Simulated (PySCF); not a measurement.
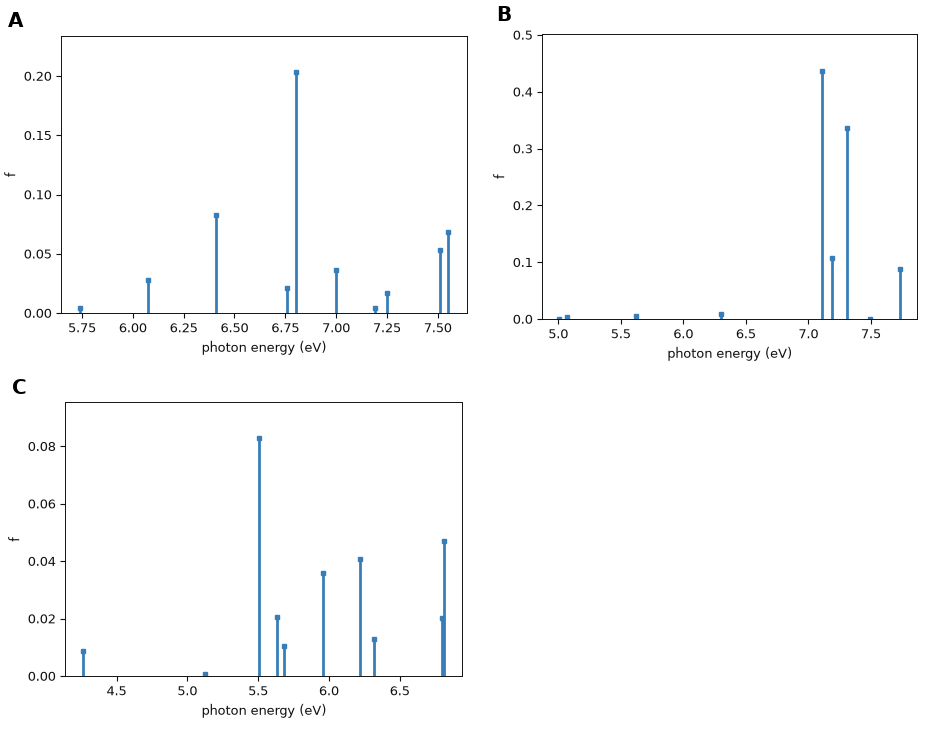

Vertical TDDFT excitations, B3LYP/def2-SVPD, PySCF, at a PBE0-D3(BJ)/def2-SVP geometry (no frequency check), gas phase. Each panel shows the lowest singlet states that were computed.

**Pair each panel with its molecule.**
1. C₅H₄FN, SMILES Fc1ccncc1
2. C₉H₁₀O, SMILES CC(=O)Cc1ccccc1
3. C₈H₁₂O₂, SMILES C=C1CCC[C@H](C(=O)O)C1

A: 3 (S1 at 5.74 eV, brightest at 6.80 eV)
B: 1 (S1 at 5.01 eV, brightest at 7.11 eV)
C: 2 (S1 at 4.27 eV, brightest at 5.51 eV)

Limits of at least one run: core orbitals are frozen in the response; one conformer of a flexible molecule; states above the negative HOMO energy depend on the basis.

Cost: 3 timed runs behind this (TDDFT B3LYP/def2-SVPD; inputs of 11 to 22 atoms) needed 82 s to 9 min of wall time each, on one thread (processor not recorded).
